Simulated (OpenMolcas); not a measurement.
# Excited-state calculation of C3H4 (part 3 of 3)

C3H4, SMILES C1=CC1; CASPT2/def2-TZVP (OpenMolcas 26.06). The geometry comes from this level: PBE0-D4/def2-TZVP.

Geometry of the input (Å):
```
C  -0.7521  -0.2485  -0.3767
C  0.2150  0.5584  -0.6413
C  0.3411  -0.1968  0.6464
H  -1.6951  -0.6915  -0.6471
H  0.6707  1.2826  -1.2944
H  0.1704  0.3180  1.5925
H  1.0500  -1.0222  0.7204
```

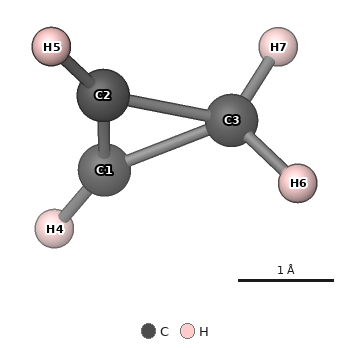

Figure 1. The structure as given in the input (ball-and-stick view, seen at a tilt; atoms are numbered from 1 in the order of the input).

What the program printed, continued:
```
-----------------------------------------------------------------------------------------------------------------------------
  IT.      VJTU        VJTI        ATVX        AIVX        VJAI        BVAT        BJAT        BJAI        TOTAL       RNORM
-----------------------------------------------------------------------------------------------------------------------------
   1    -0.001702   -0.004987   -0.011020   -0.067793   -0.037664   -0.039118   -0.145153   -0.236555   -0.543993    0.006116
   2    -0.001735   -0.005068   -0.011097   -0.067972   -0.037828   -0.039136   -0.145205   -0.236605   -0.544646    0.000795
   3    -0.001737   -0.005068   -0.011103   -0.067988   -0.037835   -0.039138   -0.145215   -0.236612   -0.544695    0.000113
   4    -0.001737   -0.005069   -0.011102   -0.067984   -0.037831   -0.039138   -0.145214   -0.236612   -0.544688    0.000014
   5    -0.001737   -0.005069   -0.011102   -0.067984   -0.037831   -0.039138   -0.145214   -0.236612   -0.544687    0.000002
-----------------------------------------------------------------------------------------------------------------------------

  FINAL CASPT2 RESULT:

      Reference energy:        -115.5839726485
      E2 (Non-variational):      -0.5446868993
      Shift correction:          -0.0184555529
      E2 (Variational):          -0.5631424522
      Total energy:            -116.1471151007
      Residual norm:              0.0000002416
      Reference weight:           0.84420

      Contributions to the CASPT2 correlation energy
      Active & Virtual Only:         -0.0502405731
      One Inactive Excited:          -0.2149345800
      Two Inactive Excited:          -0.2795117462

++ Denominators, etc.
--------------------------------------------------------------------------------------------------------------
 Report on small energy denominators, large coefficients, and large energy contributions.
CASE  SYMM ACTIVE-MIX  NON-ACTIVE INDICES          DENOMINATOR     RHS VALUE       COEFFICIENT     CONTRIBUTION
VJTU     1  Mu1.0001  In1.008                       0.40624300      0.01604831     -0.02738280     -0.00043945
ATVX     1  Mu1.0001  Se1.014                       0.19218933      0.00000029     -0.00000101     -0.00000000
ATVX     1  Mu1.0001  Se1.015                       0.19786102      0.00000007     -0.00000045     -0.00000000
ATVX     1  Mu1.0001  Se1.016                       0.21953392     -0.00000006      0.00000001     -0.00000000
ATVX     1  Mu1.0001  Se1.017                       0.23914387     -0.00000131      0.00000343     -0.00000000
ATVX     1  Mu1.0001  Se1.018                       0.25617636     -0.00000091      0.00000248     -0.00000000
ATVX     1  Mu1.0001  Se1.019                       0.27721542     -0.00000056      0.00000157     -0.00000000
ATVX     1  Mu1.0001  Se1.026                       0.46384456      0.03305163     -0.05999893     -0.00198306
ATVX     1  Mu1.0003  Se1.036                       1.17627868     -0.06407414      0.04980620     -0.00319129
AIVX     1  Mu1.0001  In1.006 Se1.017               0.79611581     -0.02737578      0.03201350     -0.00087639
AIVX     1  Mu1.0004  In1.008 Se1.019               1.09551758      0.03865299     -0.03231628     -0.00124912
AIVX     1  Mu1.0001  In1.009 Se1.019               0.58495613     -0.04096846      0.06003400     -0.00245950
AIVX     1  Mu1.0006  In1.009 Se1.019               1.15151991     -0.03995929      0.03191453     -0.00127528
AIVX     1  Mu1.0001  In1.009 Se1.020               0.61684082     -0.03100418      0.04359118     -0.00135151
AIVX     1  Mu1.0006  In1.009 Se1.020               1.18340460     -0.03321412      0.02586092     -0.00085895
AIVX     1  Mu1.0003  In1.008 Se1.027               1.21201460     -0.03694668      0.02800830     -0.00103481
AIVX     1  Mu1.0004  In1.008 Se1.028               1.35993458      0.04065831     -0.02766266     -0.00112472
AIVX     1  Mu1.0001  In1.009 Se1.028               0.84937313     -0.02952155      0.03109381     -0.00091794
AIVX     1  Mu1.0001  In1.009 Se1.030               0.89562717      0.05254614     -0.05294937     -0.00278229
AIVX     1  Mu1.0006  In1.009 Se1.030               1.46219095      0.05421914     -0.03468143     -0.00188040
AIVX     1  Mu1.0001  In1.009 Se1.033               0.98951297      0.02868974     -0.02648487     -0.00075984
AIVX     1  Mu1.0001  In1.007 Se1.037               1.42508098     -0.04042026      0.02653053     -0.00107237
BVATP    1  Mu1.0001  Se1.026 Se1.022               1.24365553      0.04937500     -0.03610982     -0.00178292
BJAIP    1  Se1.116 In1.001 Se1.116 In1.001        69.29703432      0.69505124     -0.01001531     -0.00696115
BJAIP    1  Se1.115 In1.002 Se1.117 In1.003        69.40137171     -0.71807106      0.01033166     -0.00741887
--

   (Skipping property calculation,
    use PROP keyword to activate)
--

  Total CASPT2 energies:

  State-specific CASPT2 energies obtained using
  rotated states do not have a well-defined physical
  meaning, however they can be extracted from the
  diagonal of the effective Hamiltonian.

++ Multi-State CASPT2 section:
********************************************************************************
  MULTI-STATE CASPT2 SECTION
--------------------------------------------------------------------------------

  Output diagonal energies have been shifted. Add    116.00000000000000

  Effective Hamiltonian matrix (Symmetric):

                1               2               3
   1      -232.39618544
   2         0.00001258   -232.14411484
   3         0.00000502     -0.00001254   -232.14711511

       Total RMS-CASPT2 energies:
::    RMS-CASPT2 Root  1     Total energy:   -116.39618544
::    RMS-CASPT2 Root  2     Total energy:   -116.14711516
::    RMS-CASPT2 Root  3     Total energy:   -116.14411479

       Eigenvectors:
            1.00000000      0.00002036      0.00004984
           -0.00004992      0.00417895      0.99999127
           -0.00002015      0.99999127     -0.00417895

       In terms of the input states:
            1.00000000     -0.00001898      0.00004855
           -0.00004846      0.00463824      0.99998924
            0.00001920      0.99998924     -0.00463824

--

  THE ORIGINAL CI ARRAYS ARE NOW MIXED AS LINEAR
  COMBINATIONS, GIVEN BY THE EIGENVECTORS.
  A NEW JOBIPH FILE NAMED 'JOBMIX' IS PREPARED.
********************************************************************************

++ Mixed CI coefficients:
  The CI coefficients for the MIXED state nr.   1
--------------------------------------------------------------------------------
 CI COEFFICIENTS LARGER THAN  5.00E-02
  Occupation of active orbitals, and spin coupling
  of open shells. (u,d: Spin up or down).
  SGUGA info is (Midvert:IsyUp:UpperWalk/LowerWalk)
        Conf  SGUGA info        Occupation    Coefficient         Weight
           1  ( 1:1:   1/   1)   2200           -0.988454       0.977041
           6  ( 3:1:   1/   1)   2020            0.131371       0.017258

  The CI coefficients for the MIXED state nr.   2
--------------------------------------------------------------------------------
 CI COEFFICIENTS LARGER THAN  5.00E-02
  Occupation of active orbitals, and spin coupling
  of open shells. (u,d: Spin up or down).
  SGUGA info is (Midvert:IsyUp:UpperWalk/LowerWalk)
        Conf  SGUGA info        Occupation    Coefficient         Weight
           2  ( 2:1:   1/   1)   2ud0            0.978079       0.956639
           5  ( 2:1:   2/   2)   u20d           -0.197590       0.039042
          16  ( 5:1:   1/   1)   u02d           -0.062124       0.003859

  The CI coefficients for the MIXED state nr.   3
--------------------------------------------------------------------------------
 CI COEFFICIENTS LARGER THAN  5.00E-02
  Occupation of active orbitals, and spin coupling
  of open shells. (u,d: Spin up or down).
  SGUGA info is (Midvert:IsyUp:UpperWalk/LowerWalk)
        Conf  SGUGA info        Occupation    Coefficient         Weight
           4  ( 2:1:   1/   2)   u2d0           -0.998979       0.997960

--

--- Stop Module: caspt2 /rc=_RC_ALL_IS_WELL_ ---
--- Module caspt2 spent 5 seconds ---

.##################.
.# Happy landing! #.
.##################.

    Timing: Wall=10.32 User=9.32 System=0.94
```

Summary:

| quantity | value |
| --- | --- |
| outcome | converged |
| total energy | −116.396185 hartree |
| CASSCF energy | −115.878154 hartree |
| basis functions | 117 |
| wall time | 11 s |
| peak memory | 0.082 GiB |

Settings noted for this run: frozen set to 0 (from default).

Hardware used: one thread of Arm Neoverse V2. The host was shared with other jobs.
